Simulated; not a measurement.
# Au: the cost of one run

Method: DFT PBEsol, scalar-relativistic, plane waves, PAW.

### Step 1. Starting point

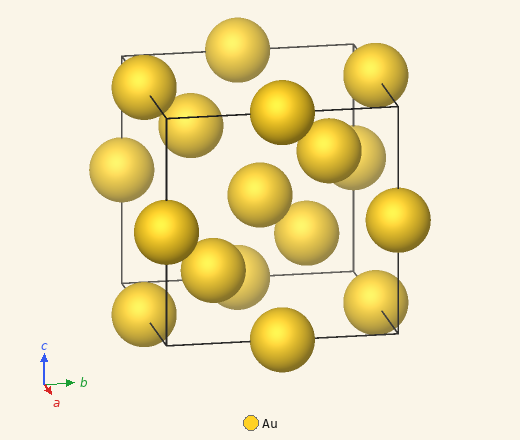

Start, viewed slightly off an axis; gold amber. The cell drawn here is the conventional one.

Structure file:

```
Au
1.0
     0.00000    2.74703    2.74703
     2.74703    0.00000    2.74703
     2.74703    2.74703    0.00000
Au
2
Direct
  0.50000 0.50000 0.50000
  0.75000 0.75000 0.75000
```

This is candidate A: diamond type (Fd-3m, No. 227).

(A quick probe on a coarse mesh, which set the mesh and smearing, is not shown.)

### Step 3. Rough relaxation on the coarse mesh (candidate A)

The input, input.yaml:

```yaml
crystal:
  lattice:
    - [0.0, 2.7470280705, 2.7470280705]
    - [2.7470280705, 0.0, 2.7470280705]
    - [2.7470280705, 2.7470280705, 0.0]
  atoms:
    - { symbol: Au, position: [0.5, 0.5, 0.5] }
    - { symbol: Au, position: [0.75, 0.75, 0.75] }
basis:
  ecutwfc: 420
kpoints:
  mp_grid: { grid: [6, 6, 6] }
hamiltonian:
  xc: pbesol
scf:
  occupations: { method: gaussian, width: 0.1 }
  lower_state_search: "off"
output:
  forces: true
  stress: true
  eigenvalues: true
relax:
  adjacent_minimum: "off"
  f_tol: 0.04
  max_steps: 70
  cell: { stress_tol: 0.4 }
```

Q: Estimate wall time and peak memory on 1 thread of an x86-64 CPU, shared host.

About 2.9 s, with a peak of 0.37 GiB.
